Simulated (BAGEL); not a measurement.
**RI-MP2/cc-pVDZ (density fitting with qzvpp-jkfit) run of CH5BClP (SMILES CB(P)Cl)**

Aim: the energy change on altering one bond length of CH5BClP at RI-MP2/cc-pVDZ (density fitting with qzvpp-jkfit), from 2 runs. 

The results are computed with BAGEL 1.2.2.

2 further runs of the same task are left out: 2 set aside as unsound or not needed.

## 1. The structure to begin with

The species is CH5BClP (9 atoms), meant as a singlet with charge 0. As SMILES, `CB(P)Cl`. Geometry: relaxed at GFN2-xTB. This is one conformer, not always the lowest.

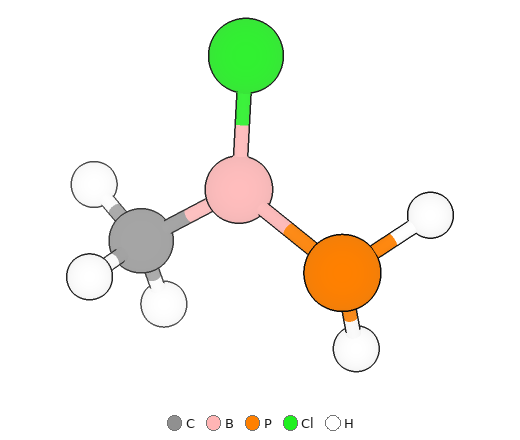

Viewed from a chosen angle; carbon grey, boron pink, phosphorus orange, chlorine green, hydrogen white.

## 2. A single-point energy at RI-MP2/cc-pVDZ (density fitting with qzvpp-jkfit)

input.json reads:

```json
{ "bagel" : [

{
  "title" : "molecule",
  "basis" : "cc-pvdz.json",
  "df_basis" : "qzvpp-jkfit",
  "angstrom" : true,
  "geometry" : [
    { "atom" : "C", "xyz" : [   -0.104010,    1.173610,   -0.518770 ] },
    { "atom" : "B", "xyz" : [   -0.220220,   -0.393650,   -0.369930 ] },
    { "atom" : "P", "xyz" : [    0.906160,   -1.373220,    0.810870 ] },
    { "atom" : "Cl", "xyz" : [   -1.229290,   -1.287310,   -1.425480 ] },
    { "atom" : "H", "xyz" : [    0.849320,    1.422560,   -0.988050 ] },
    { "atom" : "H", "xyz" : [   -0.103370,    1.684690,    0.442660 ] },
    { "atom" : "H", "xyz" : [   -0.887940,    1.609040,   -1.133070 ] },
    { "atom" : "H", "xyz" : [   -0.025350,   -2.287020,    1.266340 ] },
    { "atom" : "H", "xyz" : [    0.814710,   -0.548720,    1.915420 ] }
  ]
},
{ "title" : "hf" },
{ "title" : "mp2", "ncore" : 12 }

]}
```

The basis set cc-pVDZ is read from a file made from the Basis Set Exchange's data (not shown).

Started as:

```
BAGEL_NUM_THREADS=1 BAGEL input.json > input.out
```

What it wrote:

```text
* using 1 threads per process

  ===============================================================
  ===============================================================

  *** Geometry ***

  { "atom" : "C", "xyz" : [     -0.196550,      2.217801,     -0.980333 ] },
  { "atom" : "B", "xyz" : [     -0.416155,     -0.743891,     -0.699066 ] },
  { "atom" : "P", "xyz" : [      1.712394,     -2.595010,      1.532322 ] },
  { "atom" : "Cl", "xyz" : [     -2.323021,     -2.432663,     -2.693767 ] },
  { "atom" : "H", "xyz" : [      1.604982,      2.688249,     -1.867144 ] },
  { "atom" : "H", "xyz" : [     -0.195341,      3.183603,      0.836506 ] },
  { "atom" : "H", "xyz" : [     -1.677963,      3.040645,     -2.141192 ] },
  { "atom" : "H", "xyz" : [     -0.047905,     -4.321841,      2.393036 ] },
  { "atom" : "H", "xyz" : [      1.539579,     -1.036931,      3.619619 ] },

  Number of auxiliary basis functions:      496

  Since a DF basis is specified, we compute 2- and 3-index integrals:
    o Being stored without compression. Storage requirement is 0.031 GB

  Number of basis functions:       89
  Number of electrons      :       48

    * METHOD: MOLECULE                             0.26

  *** RHF ***

  === Nuclear Repulsion ===
   185.1917277719

      * DIIS with orbital gradients will be used.

  === RHF iteration (cc-pvdz.json) ===
      0       -865.61609346          0.01256661           0.10
      1       -865.73599620          0.00518728           0.09
      2       -865.75372048          0.00142911           0.09
      3       -865.75575044          0.00027471           0.09
      4       -865.75583151          0.00009551           0.09
      5       -865.75584611          0.00002932           0.09
      6       -865.75584785          0.00001052           0.09
      7       -865.75584809          0.00000414           0.09
      8       -865.75584813          0.00000122           0.09
      9       -865.75584814          0.00000042           0.09
     10       -865.75584814          0.00000017           0.09
     11       -865.75584814          0.00000005           0.09
     12       -865.75584814          0.00000002           0.09
     13       -865.75584814          0.00000001           0.09
    * SCF iteration converged.

    * Permanent dipole moment:
           (    0.067825,    -0.484616,    -0.280996) a.u.

    * METHOD: HF                                   1.51

  *** RHF ***

  === Nuclear Repulsion ===
   185.1917277719

      * DIIS with orbital gradients will be used.

  === RHF iteration (cc-pvdz.json) ===
      0       -865.75584814          0.00000000           0.09
    * SCF iteration converged.

    * Permanent dipole moment:
           (    0.067825,    -0.484616,    -0.280995) a.u.

  === DF-MP2 calculation ===

    * freezing 12 orbitals
    * 3-index integral transformation done
    * assembly done

      MP2 correlation energy:   -0.4856753122      0.05

      MP2 total energy:       -866.2415234497

    * METHOD: MP2                                  0.24

  ===============================================================
```

Run time: 2.2 s. Hardware: 1 thread of Arm Neoverse V2, shared host; peak memory 0.13 GiB.

## 3. The distorted shape, same level

calc.json reads:

```json
{ "bagel" : [

{
  "title" : "molecule",
  "basis" : "cc-pvdz.json",
  "df_basis" : "qzvpp-jkfit",
  "angstrom" : true,
  "geometry" : [
    { "atom" : "C", "xyz" : [      -0.104106,       1.096927,      -0.663025 ] },
    { "atom" : "B", "xyz" : [      -0.220316,      -0.470333,      -0.514185 ] },
    { "atom" : "P", "xyz" : [       0.906064,      -1.449903,       0.666615 ] },
    { "atom" : "Cl", "xyz" : [      -1.229386,      -1.363993,      -1.569735 ] },
    { "atom" : "H", "xyz" : [       0.849224,       1.345877,      -1.132305 ] },
    { "atom" : "H", "xyz" : [      -0.103370,       1.684690,       0.442660 ] },
    { "atom" : "H", "xyz" : [      -0.888036,       1.532357,      -1.277325 ] },
    { "atom" : "H", "xyz" : [      -0.025446,      -2.363703,       1.122085 ] },
    { "atom" : "H", "xyz" : [       0.814614,      -0.625403,       1.771165 ] }
  ]
},

{
  "title" : "hf"
},

{
  "title" : "mp2",
  "ncore" : 12
}

]}
```

The basis set cc-pVDZ is read from a file made from the Basis Set Exchange's data (not shown).

Started as:

```
BAGEL_NUM_THREADS=1 BAGEL calc.json > calc.out
```

What it wrote:

```text
* using 1 threads per process

  ===============================================================
  ===============================================================

  *** Geometry ***

  { "atom" : "C", "xyz" : [     -0.196732,      2.072892,     -1.252936 ] },
  { "atom" : "B", "xyz" : [     -0.416337,     -0.888801,     -0.971669 ] },
  { "atom" : "P", "xyz" : [      1.712213,     -2.739920,      1.259720 ] },
  { "atom" : "Cl", "xyz" : [     -2.323203,     -2.577573,     -2.966369 ] },
  { "atom" : "H", "xyz" : [      1.604801,      2.543339,     -2.139746 ] },
  { "atom" : "H", "xyz" : [     -0.195341,      3.183603,      0.836506 ] },
  { "atom" : "H", "xyz" : [     -1.678145,      2.895735,     -2.413794 ] },
  { "atom" : "H", "xyz" : [     -0.048086,     -4.466751,      2.120433 ] },
  { "atom" : "H", "xyz" : [      1.539397,     -1.181840,      3.347017 ] },

  Number of auxiliary basis functions:      496

  Since a DF basis is specified, we compute 2- and 3-index integrals:
    o Being stored without compression. Storage requirement is 0.031 GB

  Number of basis functions:       89
  Number of electrons      :       48

    * METHOD: MOLECULE                             0.25

  *** RHF ***

  === Nuclear Repulsion ===
   184.5731578703

      * DIIS with orbital gradients will be used.

  === RHF iteration (cc-pvdz.json) ===
      0       -865.60805296          0.01198517           0.09
      1       -865.72347275          0.00514534           0.09
      2       -865.74132176          0.00144448           0.09
      3       -865.74340963          0.00027841           0.09
      4       -865.74349498          0.00009474           0.09
      5       -865.74350942          0.00002885           0.09
      6       -865.74351110          0.00001036           0.09
      7       -865.74351133          0.00000399           0.09
      8       -865.74351137          0.00000120           0.09
      9       -865.74351137          0.00000041           0.09
     10       -865.74351137          0.00000017           0.09
     11       -865.74351137          0.00000005           0.09
     12       -865.74351137          0.00000002           0.09
     13       -865.74351137          0.00000001           0.09
    * SCF iteration converged.

    * Permanent dipole moment:
           (    0.071751,    -0.458107,    -0.239121) a.u.

    * METHOD: HF                                   1.44

  *** RHF ***

  === Nuclear Repulsion ===
   184.5731578703

      * DIIS with orbital gradients will be used.

  === RHF iteration (cc-pvdz.json) ===
      0       -865.74351137          0.00000000           0.09
    * SCF iteration converged.

    * Permanent dipole moment:
           (    0.071751,    -0.458107,    -0.239121) a.u.

  === DF-MP2 calculation ===

    * freezing 12 orbitals
    * 3-index integral transformation done
    * assembly done

      MP2 correlation energy:   -0.4876343298      0.05

      MP2 total energy:       -866.2311457018

    * METHOD: MP2                                  0.24

  ===============================================================
```

It took 2.1 s on 1 thread of Arm Neoverse V2, shared host; peak memory 0.13 GiB.

## 4. Summary of results

At RI-MP2/cc-pVDZ (density fitting with qzvpp-jkfit), 12 core orbitals frozen:

| quantity | value |
| --- | --- |
| first shape: total energy | -866.24152 Eh |
| first shape: correlation energy (12 core orbitals frozen) | -485.7 mEh |
| distorted shape: total energy | -866.23115 Eh |
| distorted shape: correlation energy (12 core orbitals frozen) | -487.6 mEh |
| energy change with the C1–H6 bond stretched from 1.089 to 1.252 Å | 0.282 eV |

**Reading.** With the C1–H6 bond stretched from 1.089 to 1.252 Å the energy rises by 0.28 eV (27.2 kJ/mol). The first shape isn't relaxed at this level, so the change isn't measured from a minimum.
